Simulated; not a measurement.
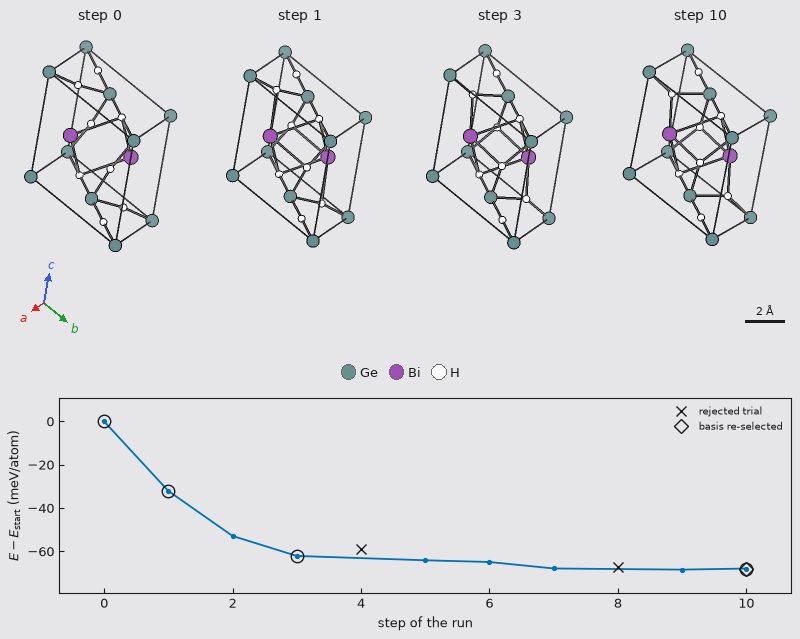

Frames of a relaxation of solid GeBiH3 (a generated structure, set up in I4/mcm) (coarse preliminary run), marked on the history of the run. Style: ball-and-stick. Shown: the cell of the calculation, slightly off an axis.

Method: DFT PBE, scalar-relativistic, plane waves, PAW. Settings: plane-wave cutoff 420 eV; k-point mesh 4 × 4 × 4; occupations gaussian; smearing width 0.1 eV; no spin polarisation; cell and atoms relaxed; force threshold 0.04 eV/Å; at most 70 steps.

Q: Describe the path.

A: Over 7 accepted moves (10 points after the start) the energy falls by 67.9 meV per atom. Largest force component: 0.13 eV/Å at the start, 0.0027 eV/Å at the end. Pressure: −5.54 GPa at the start and −0.01 GPa at the end. The line search rejected the trial steps at points 4, 8 of the run, counted from 0. The SCF was repeated once at an unchanged geometry on a basis and grid sized afresh for the cell, which shifted the energy by 0.5 meV per atom at most. The largest moves relative to the cell, 0.59 Å, are those of H atoms. Ge and Bi stay in place. The volume changes by −6.9 %, with a = b = c 5.771 → 5.579 Å (−3.3 %), α 120.0° → 117.9°, β 120.0° → 117.9°, γ 90.0° → 93.8°. Near-neighbour distances that change, for instance: Bi–H 2.780 → 2.304 Å, Ge–H 2.040 → 1.907 Å, Ge–H 2.046 → 2.168 Å, Bi–H 2.885 → 2.880 Å. The space group stays I4/mcm (No. 140). Energy changes below include the shifts from bases selected anew. From step 0 to 1: H atoms move most (0.10 Å), volume −13.9 %, energy −32.1 meV per atom. From step 1 to 3: H atoms move most (0.37 Å), volume +3.8 %, energy −30.0 meV per atom. From step 3 to 10: H atoms move most (0.10 Å), volume +4.2 %, energy −5.8 meV per atom.

```csv
step,"E − E(0), meV/atom","largest force component, eV/Å","pressure, GPa","volume, Å³/atom",note
0,0.00,0.1262,-5.54,13.588,
1,-32.10,0.1830,2.97,11.696,
2,-52.86,0.1203,0.92,12.019,
3,-62.08,0.0564,0.94,12.140,
4,-59.09,0.1505,-0.12,12.522,rejected
5,-64.09,0.0139,-0.33,12.479,
6,-64.88,0.0013,-0.02,12.474,
7,-67.87,0.0180,-0.33,12.627,
8,-67.13,0.0023,0.21,12.733,rejected
9,-68.40,0.0029,0.02,12.648,
10,-67.90,0.0027,-0.01,12.648,"same geometry, new basis"
```

Limits of the set-up: without a dispersion correction the spacing of layers or molecules that only dispersion holds together is unreliable.

Run time: the PBE cell relaxation behind this (10 atoms in its input) took 1.9 min on one thread of Intel Xeon at 2.5 GHz (Skylake/Cascade Lake), with a peak memory of 0.46 GiB. Launch command: `dft run input.yaml --threads 1 --pin off --max-ram 2560MiB --backend cpu --events-out ev --progress --plain --runs-dir out`. The host was shared with other jobs. The program was a development build.
